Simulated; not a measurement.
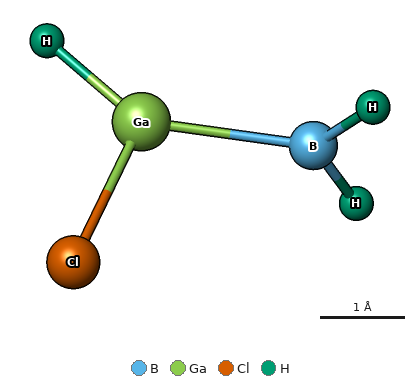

Figure 1. The input geometry (ball-and-stick view, seen at a tilt). Sticks mark near contacts. Bond lengths as drawn: B–Ga 2.07 Å, B–H 1.21 Å, Cl–Ga 2.22 Å and Ga–H 1.57 Å.

## GaBH3Cl: geometry relaxation

GaBH3Cl, SMILES [BH2][GaH][Cl], computed with RKS PBE0-D4/def2-SVPD.

### Input file
```yaml
crystal:
  periodic: [false, false, false]
  atoms:
    - { symbol: B, position_ang: [-0.840735, 0.315755, -0.720916] }
    - { symbol: Ga, position_ang: [0.563833, 0.048076, 0.772842] }
    - { symbol: Cl, position_ang: [1.703755, -1.768541, 0.207744] }
    - { symbol: H, position_ang: [-1.925405, -0.222672, -0.658098] }
    - { symbol: H, position_ang: [-0.57438, 0.952696, -1.718129] }
    - { symbol: H, position_ang: [1.072932, 0.674696, 2.116558] }
basis:
  gaussian: { orbitals: def2-SVPD }
hamiltonian:
  xc: pbe0
  dispersion: d4
output:
  forces: true
relax:
  f_tol: 0.003
  max_steps: 120
```

Run on 1 thread of Arm Neoverse N1, 98 GiB of memory available, shared host.

Launched with:
```bash
dft run input.yaml --threads 1 --pin off --max-ram 2560MiB --backend cpu --events-out ev --progress --plain --runs-dir out
```

### The program's output
```
The last accepted step is kept in [file] (removed where the run ends without a failure and the disk answers)
Engine: dft, aarch64-unknown-linux-gnu
Functional definition: PBE0
  parameter a = 0.25
  parameter kappa = 0.804
  parameter beta = 0.06672455060314922
  exchange = (1 - a)*pbe_x(kappa = kappa, mu = beta*pi^2/3) + a*exact_x
  correlation = pbe_c(beta = beta)
1131 factors; integrals over basis functions are off by at most 2.2e-4 eV
mean field evaluation 1: about -65601.5058 eV, gradient 2.6e1 eV
mean field evaluation 2: about -65601.2288 eV, gradient 3.2e1 eV
mean field evaluation 4: about -65602.9462 eV, gradient 6.4e-1 eV
mean field evaluation 8: about -65602.9534 eV, gradient 1.9e-2 eV
mean field -65602.95344149 eV, -2410.8640716958 hartree, gradient 1.1e-5 eV, S^2 0.000000; 0 other end points of the search recorded, 0 dependent functions left out
the calculation of the forces begins
reference -65602.95347562 eV, -2410.8640729499 hartree; 28, 28 occupied and 81, 81 virtual orbitals, 1131 factors
relax step   1: F+E_penalty+E_count = -65603.04950495 eV  Δ(F+E_penalty+E_count) = +0.000e0 eV  max|allowed force component| = 1.896e-1 eV/Å  Δτ_max = 0.0000 Å  (26 SCF iters, accepted)
these checks for a lower state are left out or cut short: starts, cluster_reference, orbital_swaps, neighbouring_geometries, increment
1131 factors; integrals over basis functions are off by at most 2.4e-4 eV
mean field evaluation 16: about -65602.9512 eV, gradient 2.1e0 eV
mean field -65602.95856298 eV, -2410.8642599069 hartree, gradient 5.0e-5 eV, S^2 0.000000; 0 other end points of the search recorded, 0 dependent functions left out
the calculation of the forces begins
reference -65602.95859708 eV, -2410.8642611604 hartree; 28, 28 occupied and 81, 81 virtual orbitals, 1131 factors
relax step   2: F+E_penalty+E_count = -65603.05462967 eV  Δ(F+E_penalty+E_count) = -5.125e-3 eV  max|allowed force component| = 8.395e-2 eV/Å  Δτ_max = 0.0174 Å  (27 SCF iters, accepted)
these checks for a lower state are left out or cut short: starts, cluster_reference, orbital_swaps, neighbouring_geometries, increment
1131 factors; integrals over basis functions are off by at most 2.6e-4 eV
mean field -65602.96042450 eV, -2410.8643283169 hartree, gradient 5.0e-5 eV, S^2 0.000000; 0 other end points of the search recorded, 0 dependent functions left out
the calculation of the forces begins
reference -65602.96045865 eV, -2410.8643295717 hartree; 28, 28 occupied and 81, 81 virtual orbitals, 1131 factors
relax step   3: F+E_penalty+E_count = -65603.05633167 eV  Δ(F+E_penalty+E_count) = -1.702e-3 eV  max|allowed force component| = 4.887e-2 eV/Å  Δτ_max = 0.0274 Å  (26 SCF iters, accepted)
these checks for a lower state are left out or cut short: starts, cluster_reference, orbital_swaps, neighbouring_geometries, increment
1131 factors; integrals over basis functions are off by at most 2.6e-4 eV
mean field -65602.96200915 eV, -2410.8643865514 hartree, gradient 5.0e-5 eV, S^2 0.000000; 0 other end points of the search recorded, 0 dependent functions left out
the calculation of the forces begins
reference -65602.96204338 eV, -2410.8643878093 hartree; 28, 28 occupied and 81, 81 virtual orbitals, 1131 factors
relax step   4: F+E_penalty+E_count = -65603.05745528 eV  Δ(F+E_penalty+E_count) = -1.124e-3 eV  max|allowed force component| = 3.455e-2 eV/Å  Δτ_max = 0.0426 Å  (26 SCF iters, accepted)
these checks for a lower state are left out or cut short: starts, cluster_reference, orbital_swaps, neighbouring_geometries, increment
1131 factors; integrals over basis functions are off by at most 2.6e-4 eV
mean field evaluation 32: about -65602.9563 eV, gradient 2.7e-3 eV
mean field -65602.96224634 eV, -2410.8643952683 hartree, gradient 5.0e-5 eV, S^2 0.000000; 0 other end points of the search recorded, 0 dependent functions left out
the calculation of the forces begins
reference -65602.96228062 eV, -2410.8643965278 hartree; 28, 28 occupied and 81, 81 virtual orbitals, 1131 factors
relax step   5: F+E_penalty+E_count = -65603.05759087 eV  Δ(F+E_penalty+E_count) = -1.356e-4 eV  max|allowed force component| = 1.350e-2 eV/Å  Δτ_max = 0.0129 Å  (27 SCF iters, accepted)
these checks for a lower state are left out or cut short: starts, cluster_reference, orbital_swaps, neighbouring_geometries, increment
1131 factors; integrals over basis functions are off by at most 2.6e-4 eV
mean field -65602.96236246 eV, -2410.8643995354 hartree, gradient 5.0e-5 eV, S^2 0.000000; 0 other end points of the search recorded, 0 dependent functions left out
the calculation of the forces begins
reference -65602.96239673 eV, -2410.8644007948 hartree; 28, 28 occupied and 81, 81 virtual orbitals, 1131 factors
relax step   6: F+E_penalty+E_count = -65603.05768433 eV  Δ(F+E_penalty+E_count) = -9.345e-5 eV  max|allowed force component| = 5.549e-3 eV/Å  Δτ_max = 0.0066 Å  (26 SCF iters, accepted)
these checks for a lower state are left out or cut short: starts, cluster_reference, orbital_swaps, neighbouring_geometries, increment
1131 factors; integrals over basis functions are off by at most 2.6e-4 eV
mean field -65602.96235247 eV, -2410.8643991682 hartree, gradient 2.8e-5 eV, S^2 0.000000; 0 other end points of the search recorded, 0 dependent functions left out
the calculation of the forces begins
reference -65602.96238674 eV, -2410.8644004276 hartree; 28, 28 occupied and 81, 81 virtual orbitals, 1131 factors
relax step   7: F+E_penalty+E_count = -65603.05768699 eV  Δ(F+E_penalty+E_count) = -2.660e-6 eV  max|allowed force component| = 7.626e-4 eV/Å  Δτ_max = 0.0012 Å  (19 SCF iters, accepted)
```

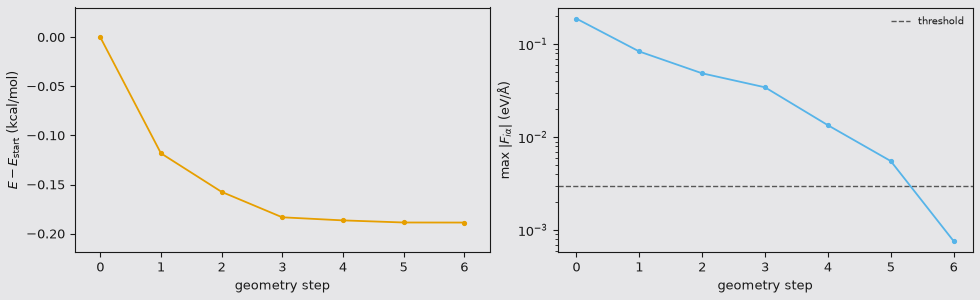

Figure 2. Progress of the relaxation, step by step (the first geometry is step 0 here and step 1 in the log).

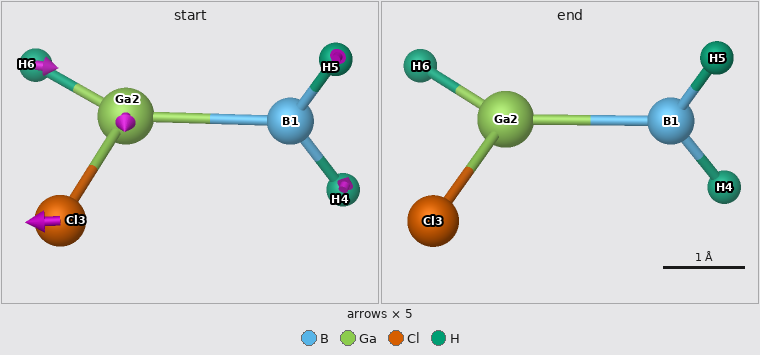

Figure 3. Before (left) and after (right) the relaxation, at one scale (ball-and-stick view, seen at a tilt). The pink arrows give the displacements, magnified 5 times. The energy falls by 0.19 kcal/mol in 6 geometry steps. Largest force component: 0.19 eV/Å at the start, 0.00076 eV/Å at the end. The atom that moves furthest after the best rigid fit is Cl3 (0.088 Å). Largest moves by element: Cl 0.088 Å, Ga 0.064 Å, H 0.059 Å, B 0.007 Å. Among the contacts that change: Ga2–Cl3 2.218 → 2.193 Å, Ga2–H6 1.568 → 1.560 Å, B1–H4 1.213 → 1.206 Å. Among the angles that change: B1–Ga2–H6 142.0° → 137.3°, B1–Ga2–Cl3 105.7° → 110.3°. (Atoms are counted from 1 in the order of the input.)

```
1131 factors; integrals over basis functions are off by at most 2.6e-4 eV
mean field -65602.96235247 eV, -2410.8643991682 hartree, gradient 2.8e-5 eV, S^2 0.000000; 1 other end points of the search recorded, 0 dependent functions left out
the calculation of the forces begins
reference -65602.96238674 eV, -2410.8644004276 hartree; 28, 28 occupied and 81, 81 virtual orbitals, 1131 factors
Total energy: -65603.05772126 eV, -2410.8679039066 hartree
Atom 0 at    -0.845787     0.318557    -0.724441 Å, force    -0.000385     0.000230    -0.000228 eV/Å
Atom 1 at     0.583435    -0.003555     0.739730 Å, force     0.000763    -0.000705     0.000159 eV/Å
Atom 2 at     1.766568    -1.788516     0.266317 Å, force    -0.000267     0.000349     0.000094 eV/Å
Atom 3 at    -1.939692    -0.183434    -0.650408 Å, force    -0.000313    -0.000258     0.000021 eV/Å
Atom 4 at    -0.600728     0.982287    -1.700920 Å, force     0.000130     0.000198    -0.000331 eV/Å
Atom 5 at     1.036204     0.674671     2.069724 Å, force     0.000072     0.000186     0.000284 eV/Å
Dipole moment:    -0.366565     0.439371     0.020505 e Å
```

### Trajectory as extended XYZ (Å, eV, eV/Å), 7 frames, from step=1 to step=7
```
6
Properties=species:S:1:pos:R:3:forces:R:3 step=1 energy=-65603.04951
B    -0.8407    0.3158   -0.7209   -0.1078   0.0449  -0.0966
Ga    0.5638    0.0481    0.7728    0.1883  -0.1788   0.0373
Cl    1.7038   -1.7685    0.2077   -0.1075   0.1896   0.0746
H    -1.9254   -0.2227   -0.6581    0.1446   0.0799  -0.0228
H    -0.5744    0.9527   -1.7181   -0.0520  -0.0935   0.1367
H     1.0729    0.6747    2.1166   -0.0657  -0.0422  -0.1292
6
Properties=species:S:1:pos:R:3:forces:R:3 step=2 energy=-65603.05463
B    -0.8424    0.3215   -0.7166   -0.0119  -0.0280  -0.0500
Ga    0.5699    0.0366    0.7670    0.0562  -0.0839  -0.0204
Cl    1.7108   -1.7676    0.2180   -0.0337   0.0703   0.0351
H    -1.9221   -0.2157   -0.6588    0.0242   0.0397   0.0061
H    -0.5794    0.9524   -1.7119   -0.0221  -0.0006   0.0428
H     1.0632    0.6728    2.1023   -0.0127   0.0027  -0.0136
6
Properties=species:S:1:pos:R:3:forces:R:3 step=3 energy=-65603.05633
B    -0.8404    0.3140   -0.7224   -0.0094   0.0464   0.0414
Ga    0.5758    0.0206    0.7571   -0.0181  -0.0226  -0.0489
Cl    1.7293   -1.7711    0.2378    0.0337  -0.0355   0.0039
H    -1.9278   -0.1997   -0.6553   -0.0218  -0.0234  -0.0009
H    -0.5897    0.9646   -1.7047    0.0132   0.0078  -0.0292
H     1.0528    0.6717    2.0875    0.0024   0.0272   0.0336
6
Properties=species:S:1:pos:R:3:forces:R:3 step=4 energy=-65603.05746
B    -0.8464    0.3207   -0.7228    0.0194  -0.0210   0.0031
Ga    0.5809    0.0016    0.7422   -0.0062  -0.0075  -0.0157
Cl    1.7605   -1.7834    0.2640    0.0073  -0.0166  -0.0090
H    -1.9367   -0.1866   -0.6527   -0.0314  -0.0067   0.0087
H    -0.5993    0.9774   -1.7018    0.0058   0.0263  -0.0215
H     1.0409    0.6703    2.0710    0.0050   0.0255   0.0345
6
Properties=species:S:1:pos:R:3:forces:R:3 step=5 energy=-65603.05759
B    -0.8447    0.3186   -0.7230    0.0043  -0.0069  -0.0023
Ga    0.5851   -0.0052    0.7399   -0.0096   0.0000  -0.0112
Cl    1.7661   -1.7910    0.2630   -0.0007   0.0092   0.0091
H    -1.9383   -0.1833   -0.6491   -0.0078  -0.0014   0.0011
H    -0.5998    0.9821   -1.6993    0.0004   0.0061  -0.0057
H     1.0315    0.6788    2.0685    0.0135  -0.0071   0.0089
6
Properties=species:S:1:pos:R:3:forces:R:3 step=6 energy=-65603.05768
B    -0.8459    0.3184   -0.7247   -0.0028   0.0025  -0.0008
Ga    0.5833   -0.0037    0.7394    0.0055  -0.0036   0.0029
Cl    1.7674   -1.7887    0.2671   -0.0028   0.0031   0.0000
H    -1.9401   -0.1831   -0.6503    0.0019  -0.0001  -0.0007
H    -0.6010    0.9827   -1.7010   -0.0001  -0.0018   0.0009
H     1.0363    0.6744    2.0696   -0.0017  -0.0001  -0.0023
6
Properties=species:S:1:pos:R:3:forces:R:3 step=7 energy=-65603.05769
B    -0.8458    0.3186   -0.7244   -0.0004   0.0002  -0.0002
Ga    0.5834   -0.0036    0.7397    0.0008  -0.0007   0.0002
Cl    1.7666   -1.7885    0.2663   -0.0003   0.0003   0.0001
H    -1.9397   -0.1834   -0.6504   -0.0003  -0.0003   0.0000
H    -0.6007    0.9823   -1.7009    0.0001   0.0002  -0.0003
H     1.0362    0.6747    2.0697    0.0001   0.0002   0.0003
```

### Key numbers

| quantity | value |
| --- | --- |
| outcome | converged |
| total energy | −65603.0577 eV |
| mean-field energy | −65602.9624 eV |
| largest force (length of the vector) at the end | 0.001 eV/Å |
| wall time | 63 s |
| peak memory | 0.24 GiB |
